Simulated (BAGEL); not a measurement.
# singlet C2H4F+: a chain of runs

We compute a single-point energy (singlet C2H4F+, HF/STO-3G), then a geometry optimisation (doublet C2H4F, CASSCF(3,3)/STO-3G) of C2H4F and its partners. 

The results are computed with BAGEL 1.2.2.

## (1) The structure to begin with

The species is C2H4F+ (7 atoms), typed as a singlet with charge +1. As SMILES of the parent species, `C[CH]F`. Geometry: a rough force-field guess. That shape belongs to the parent species and isn't relaxed for this state.

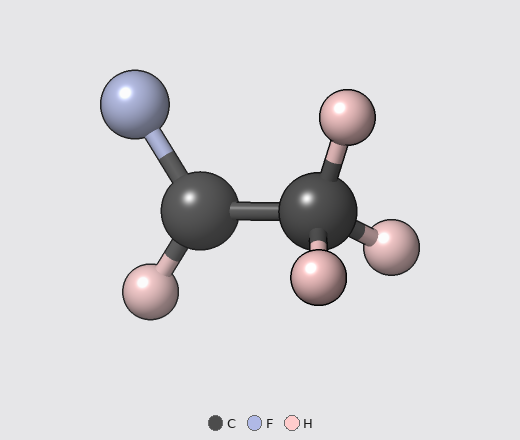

Viewed from a chosen angle; carbon dark grey, fluorine light blue, hydrogen pink.

## (2) A single-point energy at HF/STO-3G (density fitting with svp-jkfit) (run 1)

The input, input.json:

```json
{ "bagel": [

{
  "title": "molecule",
  "basis": "sto-3g",
  "df_basis": "svp-jkfit",
  "angstrom": false,
  "geometry": [
    { "atom": "C", "xyz": [    -0.95941395,     0.56975243,    -0.21883029 ] },
    { "atom": "C", "xyz": [     1.27273054,    -0.83412511,     0.12207631 ] },
    { "atom": "F", "xyz": [     2.02521949,    -1.53937090,     2.40014115 ] },
    { "atom": "H", "xyz": [    -2.24575053,    -0.36774070,    -1.43108959 ] },
    { "atom": "H", "xyz": [    -0.61510585,     2.43869156,    -1.19714150 ] },
    { "atom": "H", "xyz": [    -1.95284298,     1.07865567,     1.57319700 ] },
    { "atom": "H", "xyz": [     2.59119246,    -1.47436432,    -1.33490253 ] }
  ]
},

{
  "title": "hf",
  "charge": 1
},

{
  "title": "print",
  "file": "orbitals.molden",
  "orbitals": true
}

]}
```

Launch:

```
$ BAGEL_NUM_THREADS=1 BAGEL input.json > input.out
```

What it wrote:

```text
* using 1 threads per process

  ===============================================================
  ===============================================================

  *** Geometry ***

  { "atom" : "C", "xyz" : [     -0.959414,      0.569752,     -0.218830 ] },
  { "atom" : "C", "xyz" : [      1.272731,     -0.834125,      0.122076 ] },
  { "atom" : "F", "xyz" : [      2.025219,     -1.539371,      2.400141 ] },
  { "atom" : "H", "xyz" : [     -2.245751,     -0.367741,     -1.431090 ] },
  { "atom" : "H", "xyz" : [     -0.615106,      2.438692,     -1.197142 ] },
  { "atom" : "H", "xyz" : [     -1.952843,      1.078656,      1.573197 ] },
  { "atom" : "H", "xyz" : [      2.591192,     -1.474364,     -1.334903 ] },

  Number of auxiliary basis functions:      299

  Since a DF basis is specified, we compute 2- and 3-index integrals:
    o Being stored without compression. Storage requirement is 0.001 GB

  Number of basis functions:       19
  Number of electrons      :       25

    * METHOD: MOLECULE                             0.11

  *** RHF ***

  === Nuclear Repulsion ===
    73.4051022153

      * DIIS with orbital gradients will be used.

  === RHF iteration (sto-3g) ===
      0       -174.75902014          0.03380735           0.01
      1       -174.85902364          0.01723525           0.01
      2       -174.88236139          0.00187712           0.01
      3       -174.88298849          0.00061027           0.01
      4       -174.88307747          0.00023826           0.01
      5       -174.88309350          0.00002623           0.01
      6       -174.88309367          0.00000816           0.01
      7       -174.88309369          0.00000179           0.01
      8       -174.88309369          0.00000031           0.01
      9       -174.88309369          0.00000009           0.01
     10       -174.88309369          0.00000003           0.00
     11       -174.88309369          0.00000001           0.01
     12       -174.88309369          0.00000000           0.01
    * SCF iteration converged.

    * Permanent dipole moment:
           (    0.019390,    -0.154319,     0.896080) a.u.

    * METHOD: HF                                   0.15

    * METHOD: PRINT                                0.00

  ===============================================================
```

Run time: 0.89 s. Hardware: 1 thread of Intel Xeon Platinum 8488C (Sapphire Rapids), shared host; peak memory 0.14 GiB.

## (3) Doublet neutral C2H4F: a geometry optimisation at CASSCF(3,3)/STO-3G (density fitting with svp-jkfit, 2 states averaged, root 2) (run 2)

input.json, as its differences from that of step 2:

```diff
@@ -18,11 +18,20 @@
 
-{
-  "title": "hf",
-  "charge": 1
-},
+{ "title": "hf", "charge": 1 },
 
 {
-  "title": "print",
-  "file": "orbitals.molden",
-  "orbitals": true
+  "title": "optimize",
+  "target": 1,
+  "maxiter": 40,
+  "method": [
+    {
+      "title": "casscf",
+      "nstate": 2,
+      "nact": 3,
+      "nclosed": 11,
+      "nspin": 1,
+      "active": [12, 13, 17],
+      "maxiter": 200,
+      "natocc": true
+    }
+  ]
 }
```

Launch:

```
$ BAGEL_NUM_THREADS=1 BAGEL input.json > input.out
```

What it wrote:

```text
* using 1 threads per process

  ===============================================================
  ===============================================================

  *** Geometry ***

  { "atom" : "C", "xyz" : [     -0.959414,      0.569752,     -0.218830 ] },
  { "atom" : "C", "xyz" : [      1.272731,     -0.834125,      0.122076 ] },
  { "atom" : "F", "xyz" : [      2.025219,     -1.539371,      2.400141 ] },
  { "atom" : "H", "xyz" : [     -2.245751,     -0.367741,     -1.431090 ] },
  { "atom" : "H", "xyz" : [     -0.615106,      2.438692,     -1.197142 ] },
  { "atom" : "H", "xyz" : [     -1.952843,      1.078656,      1.573197 ] },
  { "atom" : "H", "xyz" : [      2.591192,     -1.474364,     -1.334903 ] },

  Number of auxiliary basis functions:      299

[... 21 lines left out ...]
    * SCF iteration converged.
[... 1 line left out ...]
    * Permanent dipole moment:
[... 43 lines left out ...]
    * Permanent dipole moment: Relaxed
[... 34 lines left out ...]
  === Convergence status ===

                         Maximum     Tolerance   Converged?
  * Gradient            0.133658      0.000300           No
  * Displacement        0.159268      0.001200           No
  * Energy change    -174.818376      0.000001           No

  *** Geometry optimization started ***
     iter         energy               grad rms       time

      1       -174.81837560          0.04856432        1.17
      2       -174.84300240          0.01831322        1.68
      3       -174.85306608          0.00805606        2.95
      4       -174.83543997          0.04111172        1.68
      5       -174.81929360          0.05056261        1.73
  ERROR: EXCEPTION RAISED:  Internal coordinate transformation currently requires that we have only one molecule -- consider using "explicitbond".
```

Wall time 9.9 s (1 thread of Intel Xeon Platinum 8488C (Sapphire Rapids), shared host); peak memory 0.14 GiB.

The run ended with an error.

## (4) Summary of results

| quantity | value |
| --- | --- |
| run 1, HF/STO-3G: total energy | -174.88309 Eh |
| run 1, HF/STO-3G: HOMO energy | -21.20 eV |
| run 1, HF/STO-3G: LUMO energy | -4.73 eV |
| run 1, HF/STO-3G: HOMO–LUMO gap | 16.47 eV |
| doublet neutral C2H4F | no result (crashed) |

1 of the 2 runs gave no usable result.
